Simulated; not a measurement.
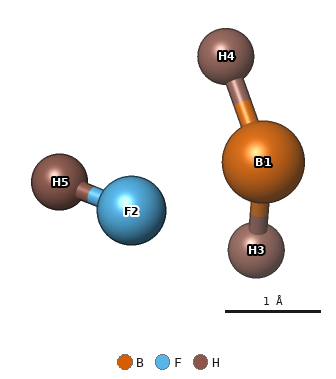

The starting structure (ball-and-stick view, seen at a tilt; atoms are numbered from 1 in the order of the input).

## BH$_{3}$F: molecular dynamics (part 1 of 4)

System: BH$_{3}$F, multiplicity 2.
Method: UKS r2SCANh/6-31G*.

It belongs to a series of runs on one base structure; here: dynamics from the highest image of the converged band. Figures and captions count atoms from 1; the log counts them from 0 in places.

## Input file
```yaml
crystal:
  periodic: [false, false, false]
  atoms:
    - { symbol: B, position_ang: [0.01819, 0.340898, -0.124511] }
    - { symbol: F, position_ang: [0.162529, 0.438593, 1.773711] }
    - { symbol: H, position_ang: [1.041648, -0.234483, -0.34468] }
    - { symbol: H, position_ang: [-1.082035, -0.130708, -0.154674] }
    - { symbol: H, position_ang: [-0.140332, -0.414299, 2.020155] }
magnetization:
  spin_polarized: true
  initial_magnetization: 1
basis:
  gaussian: { orbitals: "6-31G*" }
hamiltonian:
  xc: r2scanh
md:
  timestep: 0.5
  n_steps: 200
  ensemble: nve
  temperature: 300.0
  initial_velocities: maxwell_boltzmann
  seed: 11067
```

Machine: 1 thread of Intel Xeon (Granite Rapids), 32 GiB of memory available, shared host.

Command:
```bash
dft run input.yaml --threads 1 --pin off --max-ram 2048MiB --backend cpu --events-out ev --progress --plain --runs-dir out
```

## The program's output
```
Engine: dft, x86_64-unknown-linux-gnu
Functional definition: r2SCANh
  parameter a = 0.1
  parameter k0 = 0.174
  parameter k1 = 0.065
  parameter a1 = 4.9479
  exchange = (1 - a)*r2scan_x(k0 = k0, k1 = k1, a1 = a1) + a*exact_x
  correlation = r2scan_c
402 factors; integrals over basis functions are off by at most 4.4e-4 eV
mean field evaluation 1: about -3435.7287 eV, gradient 1.5e1 eV
mean field evaluation 2: about -3435.9372 eV, gradient 1.5e1 eV
mean field evaluation 4: about -3436.6450 eV, gradient 4.6e-1 eV
mean field evaluation 8: about -3436.6519 eV, gradient 7.5e-3 eV
mean field evaluation 16: about -3436.6519 eV, gradient 2.8e-5 eV
mean field -3436.65186477 eV, -126.2946265841 hartree, gradient 2.8e-5 eV, S^2 0.752975; 0 other end points of the search recorded, 0 dependent functions left out
the calculation of the forces begins
reference -3436.65187005 eV, -126.2946267780 hartree; 9, 8 occupied and 27, 28 virtual orbitals, 402 factors
md step     0: t =     0.00 fs  T =   300.0 K  F+E_penalty+E_count = -3436.65186477 eV  E_kin = 0.116334 eV  conserved = -3436.53553077 eV  (25 SCF iters)
these checks for a lower state are left out or cut short: starts, cluster_reference, orbital_swaps, neighbouring_geometries, increment
402 factors; integrals over basis functions are off by at most 4.5e-4 eV
mean field -3436.64084127 eV, -126.2942214777 hartree, gradient 1.3e-5 eV, S^2 0.753004; 0 other end points of the search recorded, 0 dependent functions left out
the calculation of the forces begins
reference -3436.64084653 eV, -126.2942216712 hartree; 9, 8 occupied and 27, 28 virtual orbitals, 402 factors
md step     1: t =     0.50 fs  T =   272.1 K  F+E_penalty+E_count = -3436.64084127 eV  E_kin = 0.105500 eV  conserved = -3436.53534126 eV  (28 SCF iters)
[... from here on the SCF iterations and repeated set-up lines of each step are left out, up to the last step ...]
md step     2: t =     1.00 fs  T =   201.0 K  F+E_penalty+E_count = -3436.61233352 eV  E_kin = 0.077955 eV  conserved = -3436.53437896 eV  (28 SCF iters)
md step     3: t =     1.50 fs  T =   125.1 K  F+E_penalty+E_count = -3436.58168326 eV  E_kin = 0.048503 eV  conserved = -3436.53318019 eV  (28 SCF iters)
md step     4: t =     2.00 fs  T =    88.9 K  F+E_penalty+E_count = -3436.56714397 eV  E_kin = 0.034459 eV  conserved = -3436.53268456 eV  (23 SCF iters)
md step     5: t =     2.50 fs  T =   110.6 K  F+E_penalty+E_count = -3436.57617023 eV  E_kin = 0.042872 eV  conserved = -3436.53329819 eV  (24 SCF iters)
md step     6: t =     3.00 fs  T =   168.2 K  F+E_penalty+E_count = -3436.59962993 eV  E_kin = 0.065207 eV  conserved = -3436.53442340 eV  (29 SCF iters)
md step     7: t =     3.50 fs  T =   219.5 K  F+E_penalty+E_count = -3436.62028733 eV  E_kin = 0.085118 eV  conserved = -3436.53516942 eV  (26 SCF iters)
md step     8: t =     4.00 fs  T =   234.0 K  F+E_penalty+E_count = -3436.62593758 eV  E_kin = 0.090757 eV  conserved = -3436.53518037 eV  (26 SCF iters)
md step     9: t =     4.50 fs  T =   208.0 K  F+E_penalty+E_count = -3436.61532936 eV  E_kin = 0.080662 eV  conserved = -3436.53466727 eV  (26 SCF iters)
md step    10: t =     5.00 fs  T =   158.8 K  F+E_penalty+E_count = -3436.59560086 eV  E_kin = 0.061589 eV  conserved = -3436.53401164 eV  (29 SCF iters)
md step    11: t =     5.50 fs  T =   111.2 K  F+E_penalty+E_count = -3436.57661706 eV  E_kin = 0.043121 eV  conserved = -3436.53349622 eV  (29 SCF iters)
md step    12: t =     6.00 fs  T =    85.5 K  F+E_penalty+E_count = -3436.56641054 eV  E_kin = 0.033152 eV  conserved = -3436.53325848 eV  (25 SCF iters)
md step    13: t =     6.50 fs  T =    91.4 K  F+E_penalty+E_count = -3436.56877082 eV  E_kin = 0.035433 eV  conserved = -3436.53333807 eV  (25 SCF iters)
md step    14: t =     7.00 fs  T =   125.7 K  F+E_penalty+E_count = -3436.58246463 eV  E_kin = 0.048747 eV  conserved = -3436.53371727 eV  (25 SCF iters)
md step    15: t =     7.50 fs  T =   173.3 K  F+E_penalty+E_count = -3436.60153660 eV  E_kin = 0.067218 eV  conserved = -3436.53431811 eV  (29 SCF iters)
md step    16: t =     8.00 fs  T =   210.9 K  F+E_penalty+E_count = -3436.61672674 eV  E_kin = 0.081767 eV  conserved = -3436.53495941 eV  (29 SCF iters)
md step    17: t =     8.50 fs  T =   214.6 K  F+E_penalty+E_count = -3436.61856034 eV  E_kin = 0.083236 eV  conserved = -3436.53532398 eV  (28 SCF iters)
md step    18: t =     9.00 fs  T =   173.6 K  F+E_penalty+E_count = -3436.60235868 eV  E_kin = 0.067305 eV  conserved = -3436.53505400 eV  (26 SCF iters)
md step    19: t =     9.50 fs  T =   101.4 K  F+E_penalty+E_count = -3436.57338743 eV  E_kin = 0.039309 eV  conserved = -3436.53407812 eV  (29 SCF iters)
md step    20: t =    10.00 fs  T =    36.8 K  F+E_penalty+E_count = -3436.54722837 eV  E_kin = 0.014274 eV  conserved = -3436.53295397 eV  (29 SCF iters)
md step    21: t =    10.50 fs  T =    21.6 K  F+E_penalty+E_count = -3436.54099133 eV  E_kin = 0.008387 eV  conserved = -3436.53260431 eV  (23 SCF iters)
md step    22: t =    11.00 fs  T =    68.3 K  F+E_penalty+E_count = -3436.55987289 eV  E_kin = 0.026497 eV  conserved = -3436.53337626 eV  (25 SCF iters)
md step    23: t =    11.50 fs  T =   148.6 K  F+E_penalty+E_count = -3436.59224379 eV  E_kin = 0.057629 eV  conserved = -3436.53461528 eV  (30 SCF iters)
md step    24: t =    12.00 fs  T =   215.6 K  F+E_penalty+E_count = -3436.61900043 eV  E_kin = 0.083589 eV  conserved = -3436.53541120 eV  (29 SCF iters)
md step    25: t =    12.50 fs  T =   236.3 K  F+E_penalty+E_count = -3436.62705123 eV  E_kin = 0.091637 eV  conserved = -3436.53541428 eV  (29 SCF iters)
md step    26: t =    13.00 fs  T =   207.2 K  F+E_penalty+E_count = -3436.61518852 eV  E_kin = 0.080342 eV  conserved = -3436.53484639 eV  (29 SCF iters)
md step    27: t =    13.50 fs  T =   147.7 K  F+E_penalty+E_count = -3436.59136288 eV  E_kin = 0.057263 eV  conserved = -3436.53410007 eV  (30 SCF iters)
md step    28: t =    14.00 fs  T =    86.0 K  F+E_penalty+E_count = -3436.56683142 eV  E_kin = 0.033357 eV  conserved = -3436.53347436 eV  (29 SCF iters)
md step    29: t =    14.50 fs  T =    46.9 K  F+E_penalty+E_count = -3436.55133271 eV  E_kin = 0.018204 eV  conserved = -3436.53312864 eV  (25 SCF iters)
md step    30: t =    15.00 fs  T =    44.4 K  F+E_penalty+E_count = -3436.55032718 eV  E_kin = 0.017201 eV  conserved = -3436.53312629 eV  (24 SCF iters)
md step    31: t =    15.50 fs  T =    78.3 K  F+E_penalty+E_count = -3436.56384405 eV  E_kin = 0.030375 eV  conserved = -3436.53346943 eV  (25 SCF iters)
md step    32: t =    16.00 fs  T =   135.1 K  F+E_penalty+E_count = -3436.58647440 eV  E_kin = 0.052384 eV  conserved = -3436.53409016 eV  (30 SCF iters)
md step    33: t =    16.50 fs  T =   190.4 K  F+E_penalty+E_count = -3436.60863669 eV  E_kin = 0.073833 eV  conserved = -3436.53480344 eV  (29 SCF iters)
md step    34: t =    17.00 fs  T =   217.8 K  F+E_penalty+E_count = -3436.61973017 eV  E_kin = 0.084456 eV  conserved = -3436.53527458 eV  (28 SCF iters)
md step    35: t =    17.50 fs  T =   201.9 K  F+E_penalty+E_count = -3436.61341703 eV  E_kin = 0.078297 eV  conserved = -3436.53512022 eV  (28 SCF iters)
md step    36: t =    18.00 fs  T =   151.9 K  F+E_penalty+E_count = -3436.59316365 eV  E_kin = 0.058919 eV  conserved = -3436.53424430 eV  (29 SCF iters)
md step    37: t =    18.50 fs  T =   102.6 K  F+E_penalty+E_count = -3436.57299210 eV  E_kin = 0.039805 eV  conserved = -3436.53318714 eV  (26 SCF iters)
md step    38: t =    19.00 fs  T =    93.1 K  F+E_penalty+E_count = -3436.56897147 eV  E_kin = 0.036113 eV  conserved = -3436.53285867 eV  (24 SCF iters)
md step    39: t =    19.50 fs  T =   135.1 K  F+E_penalty+E_count = -3436.58598789 eV  E_kin = 0.052392 eV  conserved = -3436.53359582 eV  (24 SCF iters)
md step    40: t =    20.00 fs  T =   201.8 K  F+E_penalty+E_count = -3436.61298703 eV  E_kin = 0.078241 eV  conserved = -3436.53474608 eV  (29 SCF iters)
md step    41: t =    20.50 fs  T =   249.8 K  F+E_penalty+E_count = -3436.63228863 eV  E_kin = 0.096868 eV  conserved = -3436.53542092 eV  (29 SCF iters)
md step    42: t =    21.00 fs  T =   251.3 K  F+E_penalty+E_count = -3436.63274083 eV  E_kin = 0.097437 eV  conserved = -3436.53530382 eV  (29 SCF iters)
md step    43: t =    21.50 fs  T =   207.4 K  F+E_penalty+E_count = -3436.61507501 eV  E_kin = 0.080427 eV  conserved = -3436.53464774 eV  (29 SCF iters)
md step    44: t =    22.00 fs  T =   141.4 K  F+E_penalty+E_count = -3436.58868029 eV  E_kin = 0.054813 eV  conserved = -3436.53386701 eV  (28 SCF iters)
md step    45: t =    22.50 fs  T =    82.8 K  F+E_penalty+E_count = -3436.56539624 eV  E_kin = 0.032126 eV  conserved = -3436.53326997 eV  (30 SCF iters)
md step    46: t =    23.00 fs  T =    55.5 K  F+E_penalty+E_count = -3436.55453510 eV  E_kin = 0.021524 eV  conserved = -3436.53301121 eV  (24 SCF iters)
md step    47: t =    23.50 fs  T =    69.8 K  F+E_penalty+E_count = -3436.56019843 eV  E_kin = 0.027063 eV  conserved = -3436.53313545 eV  (24 SCF iters)
md step    48: t =    24.00 fs  T =   120.7 K  F+E_penalty+E_count = -3436.58042263 eV  E_kin = 0.046807 eV  conserved = -3436.53361518 eV  (25 SCF iters)
md step    49: t =    24.50 fs  T =   189.0 K  F+E_penalty+E_count = -3436.60764822 eV  E_kin = 0.073302 eV  conserved = -3436.53434610 eV  (30 SCF iters)
md step    50: t =    25.00 fs  T =   246.2 K  F+E_penalty+E_count = -3436.63056708 eV  E_kin = 0.095461 eV  conserved = -3436.53510587 eV  (29 SCF iters)
md step    51: t =    25.50 fs  T =   263.9 K  F+E_penalty+E_count = -3436.63786228 eV  E_kin = 0.102331 eV  conserved = -3436.53553174 eV  (29 SCF iters)
md step    52: t =    26.00 fs  T =   228.6 K  F+E_penalty+E_count = -3436.62390248 eV  E_kin = 0.088659 eV  conserved = -3436.53524350 eV  (29 SCF iters)
md step    53: t =    26.50 fs  T =   154.7 K  F+E_penalty+E_count = -3436.59418407 eV  E_kin = 0.059981 eV  conserved = -3436.53420337 eV  (29 SCF iters)
md step    54: t =    27.00 fs  T =    82.9 K  F+E_penalty+E_count = -3436.56517789 eV  E_kin = 0.032136 eV  conserved = -3436.53304173 eV  (30 SCF iters)
md step    55: t =    27.50 fs  T =    56.3 K  F+E_penalty+E_count = -3436.55452177 eV  E_kin = 0.021820 eV  conserved = -3436.53270182 eV  (24 SCF iters)
md step    56: t =    28.00 fs  T =    87.4 K  F+E_penalty+E_count = -3436.56733455 eV  E_kin = 0.033878 eV  conserved = -3436.53345644 eV  (24 SCF iters)
md step    57: t =    28.50 fs  T =   148.9 K  F+E_penalty+E_count = -3436.59233163 eV  E_kin = 0.057741 eV  conserved = -3436.53459048 eV  (26 SCF iters)
md step    58: t =    29.00 fs  T =   198.0 K  F+E_penalty+E_count = -3436.61201751 eV  E_kin = 0.076780 eV  conserved = -3436.53523722 eV  (28 SCF iters)
md step    59: t =    29.50 fs  T =   207.5 K  F+E_penalty+E_count = -3436.61558652 eV  E_kin = 0.080451 eV  conserved = -3436.53513549 eV  (25 SCF iters)
md step    60: t =    30.00 fs  T =   177.8 K  F+E_penalty+E_count = -3436.60350513 eV  E_kin = 0.068949 eV  conserved = -3436.53455574 eV  (26 SCF iters)
md step    61: t =    30.50 fs  T =   129.2 K  F+E_penalty+E_count = -3436.58400168 eV  E_kin = 0.050115 eV  conserved = -3436.53388652 eV  (28 SCF iters)
md step    62: t =    31.00 fs  T =    87.2 K  F+E_penalty+E_count = -3436.56721413 eV  E_kin = 0.033818 eV  conserved = -3436.53339590 eV  (28 SCF iters)
md step    63: t =    31.50 fs  T =    71.2 K  F+E_penalty+E_count = -3436.56081283 eV  E_kin = 0.027605 eV  conserved = -3436.53320767 eV  (25 SCF iters)
md step    64: t =    32.00 fs  T =    88.8 K  F+E_penalty+E_count = -3436.56780177 eV  E_kin = 0.034449 eV  conserved = -3436.53335301 eV  (25 SCF iters)
md step    65: t =    32.50 fs  T =   134.3 K  F+E_penalty+E_count = -3436.58589655 eV  E_kin = 0.052092 eV  conserved = -3436.53380498 eV  (30 SCF iters)
md step    66: t =    33.00 fs  T =   189.7 K  F+E_penalty+E_count = -3436.60800840 eV  E_kin = 0.073543 eV  conserved = -3436.53446560 eV  (30 SCF iters)
md step    67: t =    33.50 fs  T =   229.2 K  F+E_penalty+E_count = -3436.62400863 eV  E_kin = 0.088892 eV  conserved = -3436.53511676 eV  (29 SCF iters)
md step    68: t =    34.00 fs  T =   229.5 K  F+E_penalty+E_count = -3436.62439145 eV  E_kin = 0.088991 eV  conserved = -3436.53540089 eV  (29 SCF iters)
md step    69: t =    34.50 fs  T =   182.7 K  F+E_penalty+E_count = -3436.60582926 eV  E_kin = 0.070861 eV  conserved = -3436.53496780 eV  (29 SCF iters)
md step    70: t =    35.00 fs  T =   108.9 K  F+E_penalty+E_count = -3436.57607106 eV  E_kin = 0.042213 eV  conserved = -3436.53385820 eV  (29 SCF iters)
md step    71: t =    35.50 fs  T =    51.0 K  F+E_penalty+E_count = -3436.55257665 eV  E_kin = 0.019789 eV  conserved = -3436.53278791 eV  (29 SCF iters)
md step    72: t =    36.00 fs  T =    48.6 K  F+E_penalty+E_count = -3436.55152805 eV  E_kin = 0.018852 eV  conserved = -3436.53267639 eV  (24 SCF iters)
md step    73: t =    36.50 fs  T =   105.5 K  F+E_penalty+E_count = -3436.57456613 eV  E_kin = 0.040919 eV  conserved = -3436.53364668 eV  (27 SCF iters)
md step    74: t =    37.00 fs  T =   186.2 K  F+E_penalty+E_count = -3436.60706019 eV  E_kin = 0.072192 eV  conserved = -3436.53486812 eV  (26 SCF iters)
md step    75: t =    37.50 fs  T =   243.8 K  F+E_penalty+E_count = -3436.63001783 eV  E_kin = 0.094528 eV  conserved = -3436.53549010 eV  (26 SCF iters)
md step    76: t =    38.00 fs  T =   251.6 K  F+E_penalty+E_count = -3436.63287657 eV  E_kin = 0.097555 eV  conserved = -3436.53532164 eV  (26 SCF iters)
md step    77: t =    38.50 fs  T =   212.6 K  F+E_penalty+E_count = -3436.61710143 eV  E_kin = 0.082429 eV  conserved = -3436.53467209 eV  (26 SCF iters)
md step    78: t =    39.00 fs  T =   149.8 K  F+E_penalty+E_count = -3436.59204026 eV  E_kin = 0.058106 eV  conserved = -3436.53393416 eV  (26 SCF iters)
md step    79: t =    39.50 fs  T =    91.7 K  F+E_penalty+E_count = -3436.56893974 eV  E_kin = 0.035566 eV  conserved = -3436.53337391 eV  (28 SCF iters)
md step    80: t =    40.00 fs  T =    60.5 K  F+E_penalty+E_count = -3436.55656869 eV  E_kin = 0.023447 eV  conserved = -3436.53312148 eV  (25 SCF iters)
md step    81: t =    40.50 fs  T =    66.3 K  F+E_penalty+E_count = -3436.55892079 eV  E_kin = 0.025699 eV  conserved = -3436.53322140 eV  (24 SCF iters)
md step    82: t =    41.00 fs  T =   105.1 K  F+E_penalty+E_count = -3436.57440217 eV  E_kin = 0.040744 eV  conserved = -3436.53365785 eV  (25 SCF iters)
md step    83: t =    41.50 fs  T =   159.5 K  F+E_penalty+E_count = -3436.59616373 eV  E_kin = 0.061832 eV  conserved = -3436.53433191 eV  (28 SCF iters)
md step    84: t =    42.00 fs  T =   203.4 K  F+E_penalty+E_count = -3436.61389302 eV  E_kin = 0.078884 eV  conserved = -3436.53500879 eV  (27 SCF iters)
md step    85: t =    42.50 fs  T =   212.5 K  F+E_penalty+E_count = -3436.61772234 eV  E_kin = 0.082412 eV  conserved = -3436.53531035 eV  (27 SCF iters)
md step    86: t =    43.00 fs  T =   178.4 K  F+E_penalty+E_count = -3436.60405424 eV  E_kin = 0.069163 eV  conserved = -3436.53489098 eV  (27 SCF iters)
md step    87: t =    43.50 fs  T =   119.9 K  F+E_penalty+E_count = -3436.58033834 eV  E_kin = 0.046499 eV  conserved = -3436.53383907 eV  (27 SCF iters)
md step    88: t =    44.00 fs  T =    77.7 K  F+E_penalty+E_count = -3436.56302139 eV  E_kin = 0.030115 eV  conserved = -3436.53290671 eV  (27 SCF iters)
md step    89: t =    44.50 fs  T =    85.6 K  F+E_penalty+E_count = -3436.56613562 eV  E_kin = 0.033188 eV  conserved = -3436.53294780 eV  (24 SCF iters)
md step    90: t =    45.00 fs  T =   142.1 K  F+E_penalty+E_count = -3436.58904332 eV  E_kin = 0.055087 eV  conserved = -3436.53395653 eV  (27 SCF iters)
md step    91: t =    45.50 fs  T =   210.1 K  F+E_penalty+E_count = -3436.61653677 eV  E_kin = 0.081474 eV  conserved = -3436.53506287 eV  (26 SCF iters)
md step    92: t =    46.00 fs  T =   247.2 K  F+E_penalty+E_count = -3436.63134610 eV  E_kin = 0.095850 eV  conserved = -3436.53549656 eV  (26 SCF iters)
md step    93: t =    46.50 fs  T =   233.8 K  F+E_penalty+E_count = -3436.62581885 eV  E_kin = 0.090657 eV  conserved = -3436.53516229 eV  (26 SCF iters)
md step    94: t =    47.00 fs  T =   179.6 K  F+E_penalty+E_count = -3436.60407166 eV  E_kin = 0.069656 eV  conserved = -3436.53441564 eV  (26 SCF iters)
md step    95: t =    47.50 fs  T =   111.9 K  F+E_penalty+E_count = -3436.57706432 eV  E_kin = 0.043408 eV  conserved = -3436.53365597 eV  (26 SCF iters)
md step    96: t =    48.00 fs  T =    60.1 K  F+E_penalty+E_count = -3436.55645029 eV  E_kin = 0.023309 eV  conserved = -3436.53314144 eV  (26 SCF iters)
md step    97: t =    48.50 fs  T =    44.7 K  F+E_penalty+E_count = -3436.55030592 eV  E_kin = 0.017317 eV  conserved = -3436.53298900 eV  (26 SCF iters)
md step    98: t =    49.00 fs  T =    71.8 K  F+E_penalty+E_count = -3436.56105313 eV  E_kin = 0.027830 eV  conserved = -3436.53322346 eV  (24 SCF iters)
md step    99: t =    49.50 fs  T =   132.0 K  F+E_penalty+E_count = -3436.58497946 eV  E_kin = 0.051179 eV  conserved = -3436.53380016 eV  (27 SCF iters)
md step   100: t =    50.00 fs  T =   202.3 K  F+E_penalty+E_count = -3436.61304583 eV  E_kin = 0.078464 eV  conserved = -3436.53458223 eV  (26 SCF iters)
md step   101: t =    50.50 fs  T =   252.7 K  F+E_penalty+E_count = -3436.63328398 eV  E_kin = 0.097990 eV  conserved = -3436.53529427 eV  (26 SCF iters)
md step   102: t =    51.00 fs  T =   257.3 K  F+E_penalty+E_count = -3436.63532148 eV  E_kin = 0.099787 eV  conserved = -3436.53553414 eV  (26 SCF iters)
md step   103: t =    51.50 fs  T =   210.3 K  F+E_penalty+E_count = -3436.61652634 eV  E_kin = 0.081545 eV  conserved = -3436.53498095 eV  (26 SCF iters)
md step   104: t =    52.00 fs  T =   135.5 K  F+E_penalty+E_count = -3436.58635242 eV  E_kin = 0.052545 eV  conserved = -3436.53380699 eV  (26 SCF iters)
md step   105: t =    52.50 fs  T =    77.9 K  F+E_penalty+E_count = -3436.56304240 eV  E_kin = 0.030202 eV  conserved = -3436.53284072 eV  (27 SCF iters)
md step   106: t =    53.00 fs  T =    72.9 K  F+E_penalty+E_count = -3436.56116258 eV  E_kin = 0.028257 eV  conserved = -3436.53290592 eV  (23 SCF iters)
md step   107: t =    53.50 fs  T =   118.3 K  F+E_penalty+E_count = -3436.57978224 eV  E_kin = 0.045884 eV  conserved = -3436.53389859 eV  (27 SCF iters)
md step   108: t =    54.00 fs  T =   177.9 K  F+E_penalty+E_count = -3436.60392351 eV  E_kin = 0.068997 eV  conserved = -3436.53492652 eV  (26 SCF iters)
```

The r2SCANh/6-31G* dynamics run behind this (5 atoms in its input) took 2.7 min (wall time) on one thread of Intel Xeon 6975P-C (Granite Rapids). The machine was shared with other jobs. The program was a development build.
